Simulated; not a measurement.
# Si2GeC3: one candidate of a structure search, part 2 of 3

Where does this trial cell of Si2GeC3 go when cell and atoms are let free?

DFT PBE, scalar-relativistic, plane waves, PAW.

**3. Rough relaxation on the coarse mesh**

Input file input.yaml:

```yaml
crystal:
  lattice:
    - [3.62415938, 0.0, 0.0]
    - [-1.81207969, 3.13861409, 0.0]
    - [0.0, 0.0, 5.31966869]
  atoms:
    - { symbol: Si, position: [0.33333333, 0.66666667, 0.5] }
    - { symbol: Si, position: [0.66666667, 0.33333333, 0.5] }
    - { symbol: Ge, position: [0.0, 0.0, 0.0] }
    - { symbol: C, position: [0.5, 0.0, 0.5] }
    - { symbol: C, position: [0.0, 0.5, 0.5] }
    - { symbol: C, position: [0.5, 0.5, 0.5] }
basis:
  ecutwfc: 420
kpoints:
  mp_grid: { grid: [6, 6, 4] }
hamiltonian:
  xc: pbe
scf:
  occupations: { method: gaussian, width: 0.1 }
  lower_state_search: "off"
output:
  forces: true
  stress: true
  eigenvalues: true
relax:
  adjacent_minimum: "off"
  f_tol: 0.04
  max_steps: 70
  cell: { stress_tol: 0.4 }
```

Command:

```
$ dft run input.yaml --threads 1 --pin off --max-ram 2560MiB --backend cpu --events-out ev --progress --plain --runs-dir out
```

What it wrote:

```text
Warning: RAYON_NUM_THREADS=1 ignored (pool sized by the plan → 1); use --threads N
Engine: dft, aarch64-unknown-linux-gnu
Pseudopotentials: kind: paw
Pseudopotential: Si, paw, valence charge 4, recommended cutoff 420 eV (normal), Si.paw
Pseudopotential: Ge, paw, valence charge 14, recommended cutoff 420 eV (normal), Ge.paw
Pseudopotential: C, paw, valence charge 4, recommended cutoff 420 eV (normal), C.paw
Functional definition: PBE
  parameter kappa = 0.804
  parameter beta = 0.06672455060314922
  exchange = pbe_x(kappa = kappa, mu = beta*pi^2/3)
  correlation = pbe_c(beta = beta)
Crystal: 6 atoms, lattice volume = 60.510 Å³
Basis set: ecut = 420 eV, 1157 PW (Γ), exchange–correlation on 50×50×72 points (8 copies of the dense FFT grid, shifted against one another)
Bands: 23, of which v1, the nominal top of the filled ones, is band 17 counted from 1 (16 counted from 0)
Symmetry: 24 space group operations
Space group: P6/mmm (ITA 191), of the structure as read, at distance tolerance 3.9e-5 Å
k-points: 21 of 144
Non-local potential: Si, projectors of the file, l = 0: 2, l = 1: 2, l = 2: 2
Non-local potential: Ge, projectors of the file, l = 0: 2, l = 1: 2, l = 2: 3, l = 3: 1
Non-local potential: C, projectors of the file, l = 0: 2, l = 1: 2, l = 2: 1
PAW form: soft (Blöchl's): semilocal exchange-correlation on the pseudo side does not see the compensation charge
PAW one-centre angular grid: Si, 110 points (default); XC on 64 Gauss nodes
PAW one-centre angular grid: Ge, 590 points (default); XC on 64 Gauss nodes
PAW one-centre angular grid: C, 110 points (default); XC on 64 Gauss nodes
Initial density: superposition of atomic densities (neutral atoms: chi_scale 0, normalization atom), corrected by the library's trained network
Initial wavefunctions: pseudopotential atomic-orbital guess
Functional: x = pbe(κ = 0.804, μ = 0.2195149727645171), c = pbe(β = 0.06672455060314922)
SCF iter   1: F=—  HF=-6162.289044 eV  |F-HF|=—  |Δ(HF+E_count)|=         —  Δρ=8.19e-2  dr2=3.55e0  ethr=1.77e-3  ⟨swp⟩=8.4  Hψ=3007  notcnv=0
preconditioner: auto → LDOS  [metal: Δε(μ)=0.041 eV  Ē_g=16.101 eV  σ=0.100 eV  W_gap=0.22  n_scr=22 (ndim 8)  ℏωp=27.8 eV  f_vac=0.017  D(μ)=4.04/eV (n_scr^D=40)  β→1.0]
SCF iter   2: F=—  HF=-6162.170115 eV  |F-HF|=—  |Δ(HF+E_count)|=   1.19e-1  Δρ=3.72e-2  dr2=5.17e-1  ethr=1.77e-3  ⟨swp⟩=3.1  Hψ=1085  notcnv=0  defer=21
preconditioner: auto → Kerker (q_TF=auto, 2.478 Å⁻¹)  [metal: Δε(μ)=0.002 eV  Ē_g=16.015 eV  σ=0.100 eV  W_gap=0.01  n_scr=22 (ndim 8)  ℏωp=27.8 eV  f_vac=0.002  D(μ)=9.14/eV (n_scr^D=134)  β→0.5]
SCF iter   3: F=—  HF=-6162.043318 eV  |F-HF|=—  |Δ(HF+E_count)|=   1.27e-1  Δρ=9.92e-3  dr2=1.64e-1  ethr=1.52e-3  ⟨swp⟩=2.0  Hψ=845  notcnv=0  defer=24
SCF iter   4: F=—  HF=-6162.041724 eV  |F-HF|=—  |Δ(HF+E_count)|=   1.59e-3  Δρ=4.01e-3  dr2=4.02e-2  ethr=4.83e-4  ⟨swp⟩=1.9  Hψ=531  notcnv=0  defer=25
SCF iter   5: F=—  HF=-6162.039153 eV  |F-HF|=—  |Δ(HF+E_count)|=   2.57e-3  Δρ=2.41e-3  dr2=2.75e-3  ethr=1.18e-4  ⟨swp⟩=2.0  Hψ=960  notcnv=0  defer=26
SCF iter   6: F=—  HF=-6162.035546 eV  |F-HF|=—  |Δ(HF+E_count)|=   3.61e-3  Δρ=8.86e-4  dr2=5.27e-4  ethr=8.10e-6  ⟨swp⟩=2.0  Hψ=859  notcnv=0  defer=26
SCF iter   7: F=—  HF=-6162.035540 eV  |F-HF|=—  |Δ(HF+E_count)|=   5.28e-6  Δρ=2.51e-4  dr2=1.20e-4  ethr=1.55e-6  ⟨swp⟩=2.5  Hψ=739  notcnv=0  defer=26
SCF iter   8: F=—  HF=-6162.035539 eV  |F-HF|=—  |Δ(HF+E_count)|=   1.68e-6  Δρ=7.54e-5  dr2=6.00e-6  ethr=3.53e-7  ⟨swp⟩=2.0  Hψ=765  notcnv=0  defer=26
SCF iter   9: F=—  HF=-6162.035623 eV  |F-HF|=—  |Δ(HF+E_count)|=   8.44e-5  Δρ=4.50e-5  dr2=3.15e-6  ethr=1.76e-8  ⟨swp⟩=2.2  Hψ=768  notcnv=0  defer=26
SCF iter  10: F=-6162.035623 eV  HF=-6162.035623 eV  |F-HF|=3.56e-10  |Δ(HF+E_count)|=   1.55e-7  Δρ=6.06e-6  dr2=2.31e-8  ethr=2.94e-10  ⟨swp⟩=9.6  Hψ=2856  notcnv=0
SCF 1 converged in 10 iterations: F = -6162.035623 eV  dr2 = 2.31e-8
relax step   1: F+E_penalty+E_count = -6162.03562298 eV  Δ(F+E_penalty+E_count) = +0.000e0 eV  max|allowed force component| = 1.974e-16 eV/Å  Δτ_max = 0.0000 Å  P = +618.812 GPa  Ω = 60.510 Å³  (10 SCF iters, dr2 threshold 1.00e-7 eV, accepted)
[... from here on, the SCF cycles and remarks between the steps are left out ...]
relax step   2: F+E_penalty+E_count = -6193.09136039 eV  Δ(F+E_penalty+E_count) = -3.106e1 eV  max|allowed force component| = 3.257e-15 eV/Å  Δτ_max = 0.0000 Å  P = +490.112 GPa  Ω = 66.612 Å³  energy of the carried Pulay correction = -1.682e-2 eV  (9 SCF iters, dr2 threshold 6.00e-7 eV, accepted)
relax step   3: F+E_penalty+E_count = -6218.78473412 eV  Δ(F+E_penalty+E_count) = -2.569e1 eV  max|allowed force component| = 1.972e-15 eV/Å  Δτ_max = 0.0000 Å  P = +382.980 GPa  Ω = 72.939 Å³  energy of the carried Pulay correction = -3.236e-2 eV  (8 SCF iters, dr2 threshold 6.00e-7 eV, accepted)
relax step   4: F+E_penalty+E_count = -6239.93900578 eV  Δ(F+E_penalty+E_count) = -2.115e1 eV  max|allowed force component| = 8.882e-16 eV/Å  Δτ_max = 0.0000 Å  P = +294.586 GPa  Ω = 79.599 Å³  energy of the carried Pulay correction = -4.698e-2 eV  (10 SCF iters, dr2 threshold 6.00e-7 eV, accepted)
relax step   5: F+E_penalty+E_count = -6257.01071157 eV  Δ(F+E_penalty+E_count) = -1.707e1 eV  max|allowed force component| = 1.394e-15 eV/Å  Δτ_max = 0.0000 Å  P = +222.643 GPa  Ω = 86.498 Å³  energy of the carried Pulay correction = -6.043e-2 eV  (9 SCF iters, dr2 threshold 6.00e-7 eV, accepted)
relax step   6: F+E_penalty+E_count = -6270.33356501 eV  Δ(F+E_penalty+E_count) = -1.332e1 eV  max|allowed force component| = 1.005e-15 eV/Å  Δτ_max = 0.0000 Å  P = +165.249 GPa  Ω = 93.528 Å³  energy of the carried Pulay correction = -7.261e-2 eV  (8 SCF iters, dr2 threshold 6.00e-7 eV, accepted)
relax step   7: F+E_penalty+E_count = -6280.64902890 eV  Δ(F+E_penalty+E_count) = -1.032e1 eV  max|allowed force component| = 2.159e-16 eV/Å  Δτ_max = 0.0000 Å  P = +118.028 GPa  Ω = 100.654 Å³  energy of the carried Pulay correction = -8.348e-2 eV  (8 SCF iters, dr2 threshold 6.00e-7 eV, accepted)
relax step   8: F+E_penalty+E_count = -6288.13180805 eV  Δ(F+E_penalty+E_count) = -7.483e0 eV  max|allowed force component| = 3.701e-16 eV/Å  Δτ_max = 0.0000 Å  P = +79.885 GPa  Ω = 107.447 Å³  energy of the carried Pulay correction = -9.245e-2 eV  (8 SCF iters, dr2 threshold 6.00e-7 eV, accepted)
relax step   9: F+E_penalty+E_count = -6293.34654310 eV  Δ(F+E_penalty+E_count) = -5.215e0 eV  max|allowed force component| = 2.064e-16 eV/Å  Δτ_max = 0.0000 Å  P = +48.539 GPa  Ω = 113.643 Å³  energy of the carried Pulay correction = -9.917e-2 eV  (7 SCF iters, dr2 threshold 6.00e-7 eV, accepted)
relax step  10: F+E_penalty+E_count = -6296.71415302 eV  Δ(F+E_penalty+E_count) = -3.368e0 eV  max|allowed force component| = 2.961e-16 eV/Å  Δτ_max = 0.0000 Å  P = +22.964 GPa  Ω = 117.947 Å³  energy of the carried Pulay correction = -1.016e-1 eV  (7 SCF iters, dr2 threshold 6.00e-7 eV, accepted)
relax step  11: F+E_penalty+E_count = -6298.37656663 eV  Δ(F+E_penalty+E_count) = -1.662e0 eV  max|allowed force component| = 2.128e-16 eV/Å  Δτ_max = 0.0000 Å  P = +7.891 GPa  Ω = 117.258 Å³  energy of the carried Pulay correction = -9.630e-2 eV  (7 SCF iters, dr2 threshold 6.00e-7 eV, accepted)
relax step  12: F+E_penalty+E_count = -6299.20594564 eV  Δ(F+E_penalty+E_count) = -8.294e-1 eV  max|allowed force component| = 1.480e-16 eV/Å  Δτ_max = 0.0000 Å  P = +1.298 GPa  Ω = 113.463 Å³  energy of the carried Pulay correction = -8.726e-2 eV  (6 SCF iters, dr2 threshold 6.00e-7 eV, accepted)
relax step  13: F+E_penalty+E_count = -6299.80260198 eV  Δ(F+E_penalty+E_count) = -5.967e-1 eV  max|allowed force component| = 2.776e-16 eV/Å  Δτ_max = 0.0000 Å  P = -1.477 GPa  Ω = 108.277 Å³  energy of the carried Pulay correction = -7.630e-2 eV  (7 SCF iters, dr2 threshold 6.00e-7 eV, accepted)
relax step  14: F+E_penalty+E_count = -6300.30041410 eV  Δ(F+E_penalty+E_count) = -4.978e-1 eV  max|allowed force component| = 2.005e-16 eV/Å  Δτ_max = 0.0000 Å  P = -2.264 GPa  Ω = 102.279 Å³  energy of the carried Pulay correction = -6.370e-2 eV  (7 SCF iters, dr2 threshold 6.00e-7 eV, accepted)
relax step  15: F+E_penalty+E_count = -6300.71114837 eV  Δ(F+E_penalty+E_count) = -4.107e-1 eV  max|allowed force component| = 2.190e-16 eV/Å  Δτ_max = 0.0000 Å  P = -1.947 GPa  Ω = 95.951 Å³  energy of the carried Pulay correction = -4.990e-2 eV  (6 SCF iters, dr2 threshold 6.00e-7 eV, accepted)
relax step  16: F+E_penalty+E_count = -6301.01421354 eV  Δ(F+E_penalty+E_count) = -3.031e-1 eV  max|allowed force component| = 2.745e-16 eV/Å  Δτ_max = 0.0000 Å  P = -1.141 GPa  Ω = 89.535 Å³  energy of the carried Pulay correction = -3.507e-2 eV  (6 SCF iters, dr2 threshold 6.00e-7 eV, accepted)
relax step  17: F+E_penalty+E_count = -6301.18289661 eV  Δ(F+E_penalty+E_count) = -1.687e-1 eV  max|allowed force component| = 3.701e-17 eV/Å  Δτ_max = 0.0000 Å  P = +0.098 GPa  Ω = 83.099 Å³  energy of the carried Pulay correction = -1.913e-2 eV  (6 SCF iters, dr2 threshold 6.00e-7 eV, accepted)
relax step  18: F+E_penalty+E_count = -6301.18624710 eV  Δ(F+E_penalty+E_count) = -3.350e-3 eV  max|allowed force component| = 1.820e-16 eV/Å  Δτ_max = 0.0000 Å  P = +0.056 GPa  Ω = 82.339 Å³  energy of the carried Pulay correction = -1.714e-2 eV  (6 SCF iters, dr2 threshold 6.00e-7 eV, accepted)
relax step  19: F+E_penalty+E_count = -6307.63057908 eV  Δ(F+E_penalty+E_count) = -6.444e0 eV  max|allowed force component| = 1.079e-16 eV/Å  Δτ_max = 0.0000 Å  P = +42.111 GPa  Ω = 82.339 Å³  stress off target by 6.25e1 GPa  SCF on the basis re-selected at this cell (its energy is not comparable with the rows above)  (9 SCF iters)
relax step  20: F+E_penalty+E_count = -6309.26637368 eV  Δ(F+E_penalty+E_count) = -1.636e0 eV  max|allowed force component| = 3.038e-16 eV/Å  Δτ_max = 0.0000 Å  P = +23.299 GPa  Ω = 86.255 Å³  energy of the carried Pulay correction = -5.562e-3 eV  (7 SCF iters, dr2 threshold 6.00e-7 eV, accepted)
relax step  21: F+E_penalty+E_count = -6310.12362211 eV  Δ(F+E_penalty+E_count) = -8.572e-1 eV  max|allowed force component| = 3.701e-16 eV/Å  Δτ_max = 0.0000 Å  P = +10.615 GPa  Ω = 87.275 Å³  energy of the carried Pulay correction = -7.120e-3 eV  (7 SCF iters, dr2 threshold 6.00e-7 eV, accepted)
relax step  22: F+E_penalty+E_count = -6310.57265331 eV  Δ(F+E_penalty+E_count) = -4.490e-1 eV  max|allowed force component| = 1.835e-16 eV/Å  Δτ_max = 0.0000 Å  P = +4.932 GPa  Ω = 83.514 Å³  energy of the carried Pulay correction = -6.056e-4 eV  (6 SCF iters, dr2 threshold 6.00e-7 eV, accepted)
relax step  23: F+E_penalty+E_count = -6310.61832935 eV  Δ(F+E_penalty+E_count) = -4.568e-2 eV  max|allowed force component| = 1.927e-16 eV/Å  Δτ_max = 0.0000 Å  P = +0.192 GPa  Ω = 87.135 Å³  energy of the carried Pulay correction = -6.494e-3 eV  (6 SCF iters, dr2 threshold 6.00e-7 eV, accepted)
relax step  24: F+E_penalty+E_count = -6310.61912315 eV  Δ(F+E_penalty+E_count) = -7.938e-4 eV  max|allowed force component| = 9.098e-17 eV/Å  Δτ_max = 0.0000 Å  P = -0.078 GPa  Ω = 87.050 Å³  energy of the carried Pulay correction = -6.318e-3 eV  (6 SCF iters, dr2 threshold 6.00e-7 eV, accepted)
relax step  25: F+E_penalty+E_count = -6310.65459242 eV  Δ(F+E_penalty+E_count) = -3.547e-2 eV  max|allowed force component| = 1.372e-16 eV/Å  Δτ_max = 0.0000 Å  P = +0.278 GPa  Ω = 87.050 Å³  stress off target by 4.27e-1 GPa  SCF on the basis re-selected at this cell (its energy is not comparable with the rows above)  (6 SCF iters)
relax step  26: F+E_penalty+E_count = -6310.65463485 eV  Δ(F+E_penalty+E_count) = -4.243e-5 eV  max|allowed force component| = 1.480e-16 eV/Å  Δτ_max = 0.0000 Å  P = +0.012 GPa  Ω = 87.178 Å³  energy of the carried Pulay correction = -1.424e-4 eV  (6 SCF iters, dr2 threshold 4.55e-7 eV, accepted)
relax step  27: F+E_penalty+E_count = -6310.65473483 eV  Δ(F+E_penalty+E_count) = -9.999e-5 eV  max|allowed force component| = 1.480e-16 eV/Å  Δτ_max = 0.0000 Å  P = +0.012 GPa  Ω = 87.178 Å³  stress off target by 2.02e-2 GPa  SCF on the basis re-selected at this cell (its energy is not comparable with the rows above)  (7 SCF iters)
basis re-selected at this cell: Δ(F+E_penalty+E_count) = -9.999e-5 eV, ΔP = +0.000 GPa vs the last step (what re-selecting the basis moved, of the pressure what is left beyond the Pulay correction that the steps carried, after the strain that the cell walked since its last selection, with what the two solves' SCF thresholds leave and, on support functions, any second-order correction that the steps lacked; it is no measure of the basis error at this ecutwfc). This SCF's stress stands 2.02e-2 GPa from its target on what of the cell is left free (relax.cell.stress_tol is 4.00e-1 GPa) and its largest allowed force component is 1.48e-16 eV/Å (relax.f_tol is 4.00e-2 eV/Å): within both
SCF converged after 7 iterations
Free energy (F): -6310.654735 eV
Harris-Foulkes:  -6310.654735 eV  (|F-HF|=9.09e-13)
Internal energy: -6310.644396 eV  (E = F + TS)
E sigma→0 (E₀):  -6310.649566 eV
Entropy (-TS):   -0.010339 eV (-1.723 meV/atom)
Fermi energy:    6.783017 eV
--- Per-component energies (eV) ---
  E_band       = -163.557386
  E_kinetic    = 449.866881
  E_local      = -2962.856102  (includes V_loc(G=0)·N_el)
  E_nonlocal   = 547.474676
  E_hartree    = 1229.420276
  E_xc         = -326.219964
  E_vxc        = -331.184714  (∫ρ·V_xc dr)
  E_paw        = -3336.204606  (= ΣΔE_a)
  E_vpaw       = -325.699122  (= ΣTr[D̂ρ^β])
  E_aug_tail   = 0.000444  (compensation charges beyond the density's cutoff)
  E_ewald      = -1912.126002
  E_smearing   = -0.010339  (= −TS)
  E_closure    = 0.000000  (closes the sum)
  Σ components = -6310.654735   (vs F -6310.654735, Δ=0.00e0)
--- Forces (eV/Å), atoms counted from 1 ---
  atom   1  Si     0.00000000    -0.00000000     0.00000000
  atom   2  Si     0.00000000     0.00000000    -0.00000000
  atom   3  Ge     0.00000000    -0.00000000     0.00000000
  atom   4  C      0.00000000     0.00000000     0.00000000
  atom   5  C      0.00000000     0.00000000     0.00000000
  atom   6  C      0.00000000     0.00000000     0.00000000
  max |Σ_I F_I| component: 1.85e-17 eV/Å
--- Stress (GPa, compression-positive) ---
        0.020226      -0.000000      -0.000000
       -0.000000       0.020226      -0.000000
       -0.000000      -0.000000      -0.004246
  P = ⅓ Tr σ = 0.0121 GPa (0.121 kbar)
--- Band table (eV; the first three rows and the last of 21) ---
  k-point 0: bands = ["-18.8121", "-18.8013", "-18.8013", "-18.6998", "-18.6998", "-7.3275", "-4.0789", "-4.0789", "-3.4922", "-2.3981", "1.1309", "1.1309", "4.2778", "4.2778", "7.6817", "7.8577", "8.2877", "9.2724", "9.2724", "9.3547", "9.3547", "12.1004", "12.1004"]
  k-point 1: bands = ["-18.7979", "-18.7979", "-18.7311", "-18.7311", "-18.7217", "-6.4709", "-3.4211", "-3.4211", "-2.6173", "-1.2922", "1.8403", "1.8403", "3.6206", "4.9432", "4.9432", "6.5990", "6.5990", "7.6698", "8.1120", "8.9992", "9.3644", "9.3644", "10.1485"]
  k-point 2: bands = ["-18.7944", "-18.7944", "-18.7622", "-18.7622", "-18.6313", "-5.1322", "-2.5099", "-2.5099", "-1.2668", "-0.0759", "2.0516", "2.7368", "2.7368", "3.8713", "4.2579", "4.2579", "4.5299", "6.2108", "6.2108", "8.2637", "8.2637", "8.6061", "12.3841"]
  k-point 20: bands = ["-18.7944", "-18.7944", "-18.7622", "-18.7622", "-18.6313", "-4.2913", "-4.2913", "-2.6025", "0.9004", "1.2642", "1.2642", "1.5584", "1.5584", "3.1844", "3.2714", "4.4725", "6.7914", "6.8359", "6.8359", "8.0776", "8.0776", "9.8316", "9.8316"]
--- Relaxed structure (24 steps of the walk, 24 accepted, 3 SCFs on fresh bases) ---
  F+E_penalty+E_count = -6310.65473483 eV   max|allowed force component| = 1.480e-16 eV/Å   (the final SCF, on the basis selected at the relaxed cell)
  cell:  # Å, volume = 87.1776 Å³
    - [6.0533932887236475, 2.993396219475354e-33, 1.5116681774469523e-33]
    - [-3.0266966443618237, 5.242392367132907, 1.0408795342767245e-33]
    - [2.218879754069281e-33, 3.045268048387274e-33, 2.747112985781822]
  atoms:
    - { symbol: Si, position: [0.3333333333333333, 0.6666666666666666, 0.5] }
    - { symbol: Si, position: [0.6666666666666666, 0.3333333333333333, 0.5] }
    - { symbol: Ge, position: [-4.360193234146161e-34, -1.3429430214632812e-35, 0.0] }
    - { symbol: C, position: [0.5, -5.241233973037904e-35, 0.5] }
    - { symbol: C, position: [-3.2849890068837745e-34, 0.5, 0.5] }
    - { symbol: C, position: [0.5, 0.5, 0.5] }
```

Wall time 72 s (1 thread of Arm Neoverse V1, shared host); peak memory 0.38 GiB.

The steps of the relaxation:

| step | energy from step 1 (eV/cell) | largest force component (eV/Å) | pressure (GPa) | volume (Å³) |
| --- | --- | --- | --- | --- |
| 1 | 0.0000 | 0.0000 | 618.81 | 60.51 |
| 2 | -31.0557 | 0.0000 | 490.11 | 66.61 |
| 3 | -56.7491 | 0.0000 | 382.98 | 72.94 |
| 4 | -77.9034 | 0.0000 | 294.59 | 79.60 |
| 5 | -94.9751 | 0.0000 | 222.64 | 86.50 |
| 6 | -108.2979 | 0.0000 | 165.25 | 93.53 |
| 7 | -118.6134 | 0.0000 | 118.03 | 100.65 |
| 8 | -126.0962 | 0.0000 | 79.88 | 107.45 |
| 9 | -131.3109 | 0.0000 | 48.54 | 113.64 |
| 10 | -134.6785 | 0.0000 | 22.96 | 117.95 |
| 11 | -136.3409 | 0.0000 | 7.89 | 117.26 |
| 12 | -137.1703 | 0.0000 | 1.30 | 113.46 |
| 13 | -137.7670 | 0.0000 | -1.48 | 108.28 |
| 14 | -138.2648 | 0.0000 | -2.26 | 102.28 |
| 15 | -138.6755 | 0.0000 | -1.95 | 95.95 |
| 16 | -138.9786 | 0.0000 | -1.14 | 89.53 |
| 17 | -139.1473 | 0.0000 | 0.10 | 83.10 |
| 18 | -139.1506 | 0.0000 | 0.06 | 82.34 |
| 19 | -145.5950 | 0.0000 | 42.11 | 82.34 |
| 20 | -147.2308 | 0.0000 | 23.30 | 86.26 |
| 21 | -148.0880 | 0.0000 | 10.61 | 87.28 |
| 22 | -148.5370 | 0.0000 | 4.93 | 83.51 |
| 23 | -148.5827 | 0.0000 | 0.19 | 87.14 |
| 24 | -148.5835 | 0.0000 | -0.08 | 87.05 |
| 25 | -148.6190 | 0.0000 | 0.28 | 87.05 |
| 26 | -148.6190 | 0.0000 | 0.01 | 87.18 |
| 27 | -148.6191 | 0.0000 | 0.01 | 87.18 |

Step 1 is the start. Steps 19, 25, 27 each repeat the geometry before them on a plane-wave basis chosen anew, so the energy can jump there without any move.

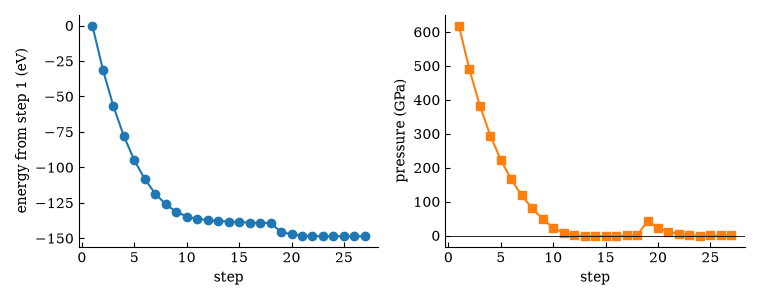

Energy and pressure along the relaxation.

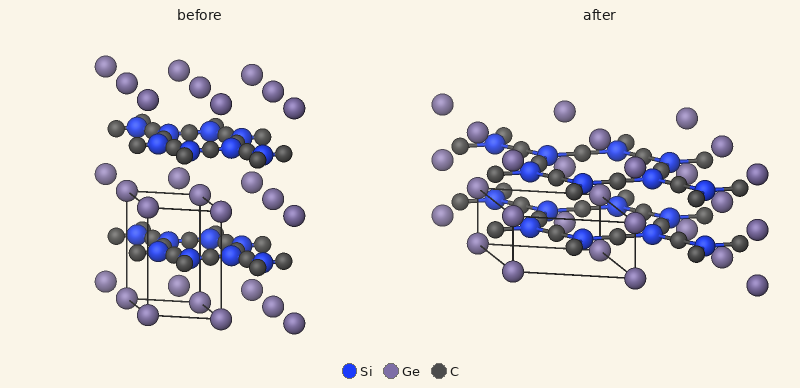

Before and after, at one scale.

|  | before | after | change |
| --- | --- | --- | --- |
| a (Å) | 3.624 | 6.053 | +67.0 % |
| b (Å) | 3.624 | 6.053 | +67.0 % |
| c (Å) | 5.320 | 2.747 | -48.4 % |
| volume (Å³/atom) | 10.09 | 14.53 | +44.1 % |
| shortest distance (Å) | 1.046 | 1.747 | +67.0 % |
| space group (0.01 Å) | P6/mmm | P6/mmm | same |

The run keeps the 24 symmetry operations of the start, so it could not have lowered the symmetry.

**4. Another rough relaxation**

The end of the coarse run is made exact in the group found at a tolerance of 0.06 Å and reduced to its primitive cell.

Input file input.yaml:

```yaml
crystal:
  lattice:
    - [6.0533932887, 0.0, 0.0]
    - [-3.0266966444, 5.2423923671, 0.0]
    - [0.0, 0.0, 2.7471129858]
  atoms:
    - { symbol: Si, position: [0.3333333333, 0.6666666667, 0.5] }
    - { symbol: Si, position: [0.6666666667, 0.3333333333, 0.5] }
    - { symbol: Ge, position: [0.0, 0.0, 0.0] }
    - { symbol: C, position: [0.5, 0.0, 0.5] }
    - { symbol: C, position: [0.0, 0.5, 0.5] }
    - { symbol: C, position: [0.5, 0.5, 0.5] }
basis:
  ecutwfc: 420
kpoints:
  mp_grid: { grid: [3, 3, 6] }
hamiltonian:
  xc: pbe
scf:
  occupations: { method: gaussian, width: 0.1 }
  lower_state_search: "off"
output:
  forces: true
  stress: true
  eigenvalues: true
relax:
  adjacent_minimum: "off"
  f_tol: 0.04
  max_steps: 70
  cell: { stress_tol: 0.4 }
```

Command:

```
$ dft run input.yaml --threads 1 --pin off --max-ram 2560MiB --backend cpu --events-out ev --progress --plain --runs-dir out
```

What it wrote (excerpt; [...] marks lines left out):

```text
[...]
relax step   4: F+E_penalty+E_count = -6310.27961264 eV  Δ(F+E_penalty+E_count) = -4.218e-3 eV  max|allowed force component| = 7.401e-17 eV/Å  Δτ_max = 0.0000 Å  P = -0.103 GPa  Ω = 90.085 Å³  stress off target by 2.43e-1 GPa  SCF on the basis re-selected at this cell (its energy is not [...]
SCF converged after 6 iterations
Free energy (F): -6310.279613 eV
[...]
E sigma→0 (E₀):  -6310.262741 eV
[...]
    - [-3.0276229520203164, 5.243996779003105, 0.0]
    - [0.0, 0.0, 2.8369890305364516]
  atoms:
    - { symbol: Si, position: [0.3333333333333332, 0.6666666666666666, 0.5] }
    - { symbol: Si, position: [0.6666666666666669, 0.3333333333333332, 0.5] }
    - { symbol: Ge, position: [-6.78322104783046e-36, 4.0564450312391137e-35, 0.0] }
    - { symbol: C, position: [0.5, 0.0, 0.5] }
    - { symbol: C, position: [-5.551115123125783e-17, 0.49999999999999994, 0.5] }
    - { symbol: C, position: [0.5, 0.49999999999999994, 0.5] }
```

Run time: 7.9 s. Hardware: 1 thread of Arm Neoverse V1, shared host; peak memory 0.35 GiB.

[end of part 2 of 3]
